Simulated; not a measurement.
SiNH4F and related structures: several calculations on one system

### Relaxation

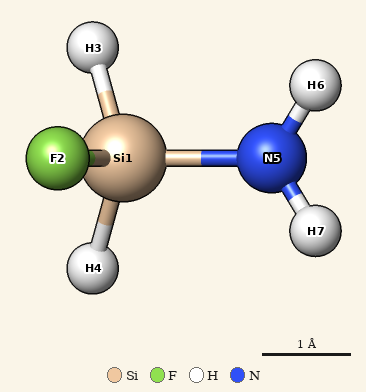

This is the input geometry for a relaxation of SiNH₄F. Style: ball-and-stick. Shown at a tilt.

Level of theory: RKS PBE0-D4/def2-TZVP.

Input
```yaml
crystal:
  periodic: [false, false, false]
  atoms:
    - {symbol: Si, position_ang: [0.310637, 0.244160, -0.643660]}
    - {symbol: F, position_ang: [0.208774, 1.386364, 0.491274]}
    - {symbol: H, position_ang: [-1.064630, -0.157070, -0.995834]}
    - {symbol: H, position_ang: [1.218332, -0.803984, -0.139838]}
    - {symbol: N, position_ang: [1.017379, 0.838809, -2.079303]}
    - {symbol: H, position_ang: [0.503229, 1.431935, -2.709792]}
    - {symbol: H, position_ang: [2.008024, 1.005816, -2.145589]}
basis:
  gaussian: {orbitals: def2-TZVP}
hamiltonian: {xc: pbe0, dispersion: d4}
relax: {f_tol: 0.005, max_steps: 200}
```

Q: Predict the outcome.

A: The largest move after the best rigid fit is that of F2, 0.048 Å. Largest moves by element: F 0.048 Å, Si 0.033 Å, H 0.033 Å, N 0.025 Å. Near-neighbour distances that change, for instance: Si1–N5 1.707 → 1.696 Å, Si1–F2 1.613 → 1.605 Å. Among the angles between lasting bonds that change: H3–Si1–H4 117.5° → 114.0°, F2–Si1–N5 111.8° → 114.6°, H3–Si1–N5 106.3° → 108.3°. The energy falls by 0.025 eV in 5 geometry steps. The largest force component goes from 0.72 to 0.0033 eV/Å. The run took about 21 core-seconds on a shared host.

The structure at the end:

```xyz
7

Si    0.3238    0.2706   -0.6589
F     0.1890    1.3526    0.5184
H    -1.0558   -0.1659   -0.9658
H     1.1902   -0.8023   -0.1237
N     1.0258    0.8613   -2.0848
H     0.5102    1.4286   -2.7368
H     2.0186    1.0013   -2.1712
```

### Relaxation

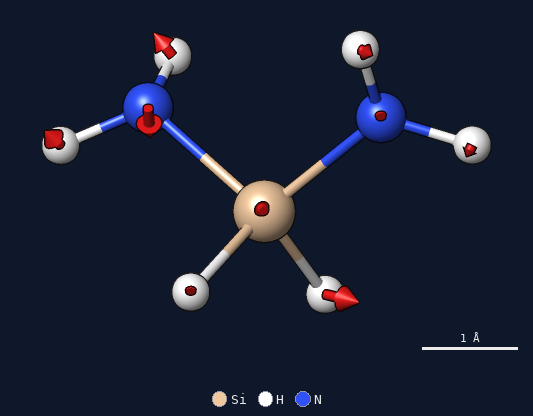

A relaxation of SiN₂H₆. The starting structure is drawn; red arrows show the displacements, 5 times their true length. The two geometries are superimposed by the best rigid fit.

Style: ball-and-stick. Shown at a tilt.

It is one of the separated products of a reaction.

These are results of RKS PBE0-D4/def2-TZVP, not measurements. Settings: force threshold 0.005 eV/Å; at most 200 steps.

What happened in the run?

Answer. The atom that moves furthest after the best rigid fit is an N atom (0.099 Å). By element the largest moves are N 0.099 Å, H 0.096 Å, Si 0.032 Å. Some distances before and after: N–Si 1.753 → 1.711 Å, N–Si 1.698 → 1.711 Å, H–N 1.012 → 1.006 Å, H–Si 1.488 → 1.493 Å. Bond angles that change, for instance: Si–N–H 116.2° → 121.6°, Si–N–H 116.1° → 120.5°, H–Si–N 106.5° → 103.4°. After 7 accepted moves (8 points after the start) the energy has fallen by 3.93 kJ/mol. Largest force component: 1.1 eV/Å at the start, 0.0016 eV/Å at the end. The line search rejected the trial step at point 3 of the run, counted from 0.

### Reaction

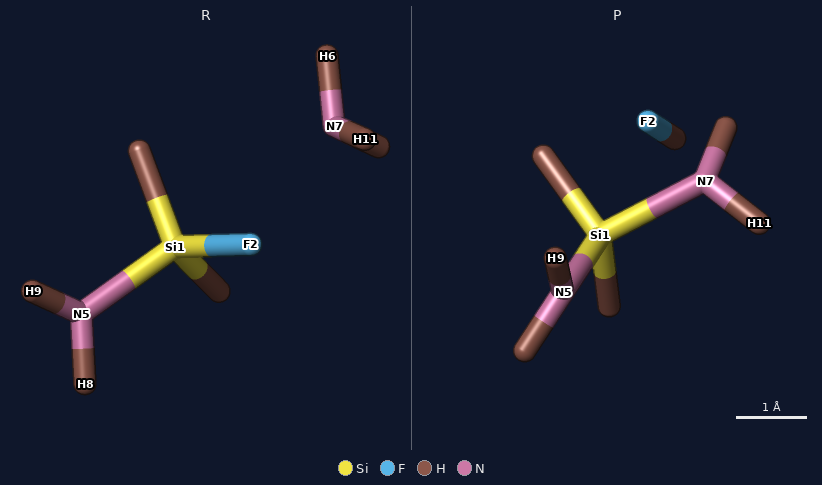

Reactant (R) and product (P) of one elementary step of SiN2H7F. Style: stick. Shown from a free direction.

Stationary points at PBE0-D4/def2-TZVP, single-point energies with CCSD(T)/CBS (def2-TZVPP where no basis is named). The energies are electronic, without zero-point or thermal terms, and both ends are the minima reached downhill from the saddle, with any fragments still in contact. CCSD(T)/CBS stands for a frozen-core estimate: MP2 correlation extrapolated from def2-TZVPP and def2-QZVPP, CCSD(T) minus MP2 from the smaller set.

Q: What is the transition state like, and how high is the barrier?

A: Counted by bonded pieces, R holds NH₃ + SiH₄NF and P holds HF + SiH₆N₂. From R over the saddle to P, bonds form: N–Si (3.01 → 1.85 → 1.75 Å), F–H (3.63 → 1.26 → 0.96 Å). Bonds break: F–Si (1.61 → 2.20 → 3.31 Å), H–N (1.01 → 1.17 → 1.67 Å). The saddle has one imaginary mode, 551i cm⁻¹. With CCSD(T)/CBS the barrier is 28.8 kcal/mol from R and 14.7 kcal/mol from P, and P lies 14.1 kcal/mol above R.

The saddle point in the same view, with dashed sticks for the bonds that form or break:

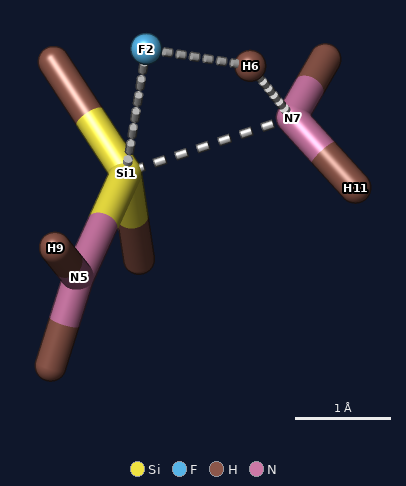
